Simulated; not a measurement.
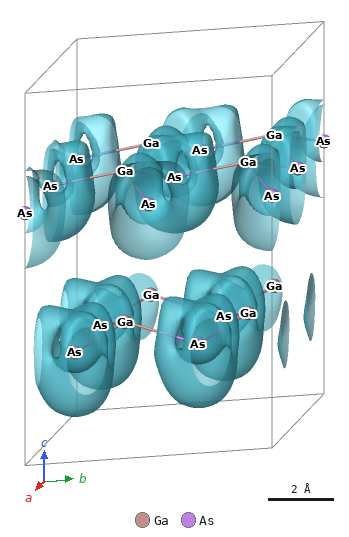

Figure 1: GaAs (slab). Isosurface of the ELF at 0.6 (cyan), seen slightly off an axis. Core shells and regions of very low density are left out. Sticks mark near contacts.

A point of a scan over the structure, not its minimum; PAW files of the earlier set (soft_1).

These are results of DFT PBE+D3(BJ), scalar-relativistic, plane waves, PAW, not measurements.

In a PAW calculation such maps are meaningful between the atoms, not at the nuclei.

> What do the ELF domains correspond to?

At this value the surface marks out two regions on As in which the atom's valence shell and bonds are merged, counted in one cell of 4 atoms. Counts are for one cell; the picture repeats the cell along the surface.

Values along the shortest contacts:
Ga–As (2.40 Å): the ELF is about 0.70 at the midpoint.

The PBE+D3(BJ) single point behind this (4 atoms in its input) needed 16 s (wall time) on one thread of Arm Neoverse V1, with a peak memory of 0.44 GiB. The host was shared, and the program was a development build.
